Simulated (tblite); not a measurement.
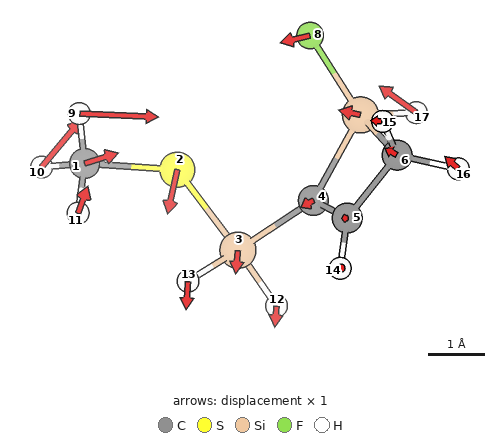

A relaxation of C4H9FSSi2. The starting structure is drawn; red arrows show the displacements, at their true length. The two geometries are superimposed by the best rigid fit.

A ball-and-stick model, seen at a tilt.

Computed with GFN2-xTB geometry optimisation, gas phase (tblite 0.8.0). 

Question: Which element moves most?

Answer: Hydrogen: up to 1.45 Å, against 0.87 Å for sulfur.

Question: What happened in the run?

Answer: After 142 geometry steps the energy has fallen by 27.6 kcal/mol. An H atom moves most after the best rigid fit: 1.45 Å. Largest moves by element: H 1.45 Å, S 0.87 Å, C 0.67 Å, F 0.58 Å, Si 0.45 Å. Some distances before and after: C–Si 1.780 → 1.905 Å, C–Si 1.812 → 1.921 Å, F–Si 1.695 → 1.619 Å, C–C 1.270 → 1.345 Å. Among the angles between lasting bonds that change: S–Si–H 115.4° → 103.3°, C–Si–H 112.7° → 124.0°, F–Si–H 113.3° → 104.3°. Among other motions, torsion angles change about S–Si by about 50°, C–S by about 45°.

Run time: the GFN2-xTB geometry optimisation behind this (17 atoms in its input) took 2.3 s of wall time on one thread of Arm Neoverse N1, with a peak memory of 0.18 GiB. The host was shared with other jobs.
